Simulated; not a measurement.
## Electronic structure of CH7FMgSi in real space

Input file:

```
crystal:
  periodic: [false, false, false]
  atoms:
    - {symbol: Mg, position_ang: [-0.253805, -0.411753, -0.111082]}
    - {symbol: Si, position_ang: [1.315626, 1.102368, 1.340101]}
    - {symbol: C, position_ang: [-1.412678, -1.979869, -0.831100]}
    - {symbol: H, position_ang: [0.427825, 1.859340, -0.714781]}
    - {symbol: F, position_ang: [-0.152921, 1.385443, -1.316656]}
    - {symbol: H, position_ang: [2.777140, 0.832300, 1.485902]}
    - {symbol: H, position_ang: [1.353138, 2.357443, 0.441680]}
    - {symbol: H, position_ang: [0.872119, 1.708806, 2.630748]}
    - {symbol: H, position_ang: [-1.232186, -2.912866, -0.287709]}
    - {symbol: H, position_ang: [-2.483149, -1.762896, -0.747788]}
    - {symbol: H, position_ang: [-1.211109, -2.178115, -1.889216]}
basis:
  gaussian: {orbitals: def2-TZVPP}
hamiltonian: {xc: pbe0, dispersion: d4}
output: {orbitals: {seedname: orbitals}}
```

Run with:

```sh
dft run in.yaml --threads 4 --pin off --events-out ev --progress --plain --max-ram 9574MiB
```

The reactant side of a reaction path; geometry: PBE0-D4/def2-TZVP.

Theory: RKS PBE0-D4/def2-TZVPP.

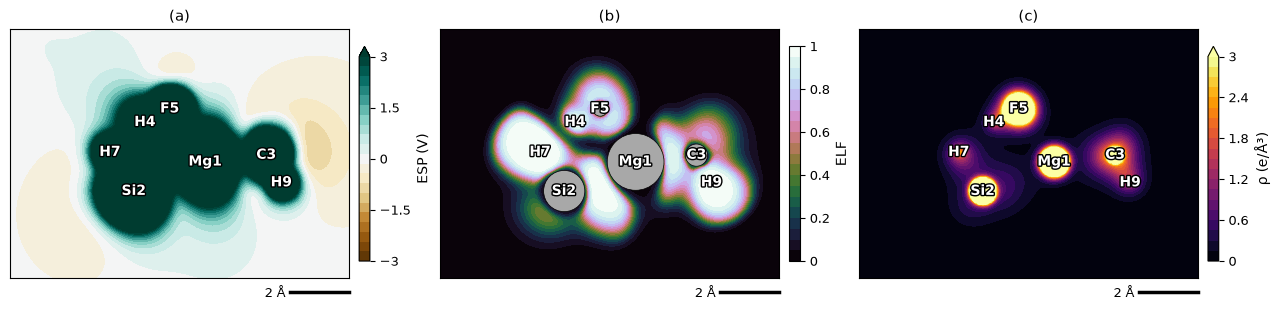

Figure 1. (a) molecular electrostatic potential; (b) electron localisation function; (c) total electron density on the plane of atoms C3, Mg1 and F5. Grey discs cover the atomic cores in the ELF map.

### Describe what can be read from this map.

Atoms in the plane: Mg, Si, C, H and F. C–Mg (2.08 Å): the density is about 0.49 e/Å³ at the midpoint; the ELF peaks at about 0.95 in the valence shell of C, 0.8 Å from its nucleus, and is about 0.75 at the midpoint. Mg–F (2.17 Å): ρ at the midpoint is about 0.21 e/Å³; the ELF is about 0.15 at the midpoint: a largely ionic contact. Mg–Si (2.62 Å): ρ is about 0.35 e/Å³ halfway; the ELF peaks at about 1 in the valence shell of Si, 1.1 Å from its nucleus, and is about 1 at the midpoint. F–H (0.96 Å): ρ at the midpoint is about 4.4 e/Å³; the ELF climbs to about 1 towards the hydrogen, as it does in any bond to H; a covalent bond by its length. C–H (1.09 Å): the density is about 1.9 e/Å³ at the midpoint; the ELF climbs to about 1 towards the hydrogen: a covalent bond by its length. In this plane, outside the dense part of the molecule, the potential is most negative (−1.0 V) near C3.

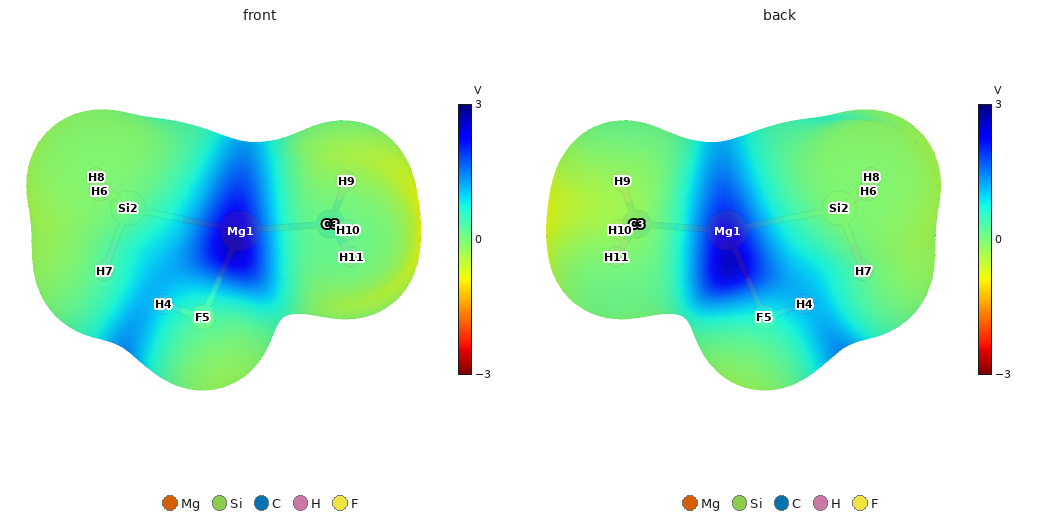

Figure 2. The electrostatic potential painted on the density surface at 0.001 e/bohr³, seen from the front and from behind; red is negative and blue positive.

### Describe the electrostatic potential map.

The most negative region (about −0.8 V) lies over C3, the most positive (about +2.5 V) over Mg1.

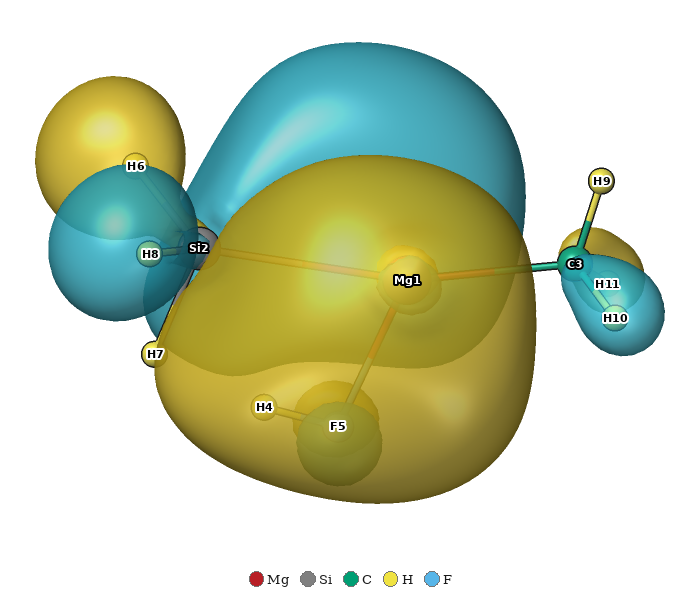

Figure 3. One frontier orbital at ±0.05 Å⁻³ᐟ² (yellow and cyan are the two phases), seen at a tilt.

### Which orbital is it: HOMO or LUMO?

The LUMO, at −0.73 eV. By Hirshfeld shares it lies mainly on Mg1 (about 55 %) and Si2 (about 25 %).

The PBE0-D4/def2-TZVPP run behind this (11 atoms in its input) took 2.4 s of wall time on 4 threads of Arm Neoverse V1. The host was shared, so the time is rough. The program was a development build.
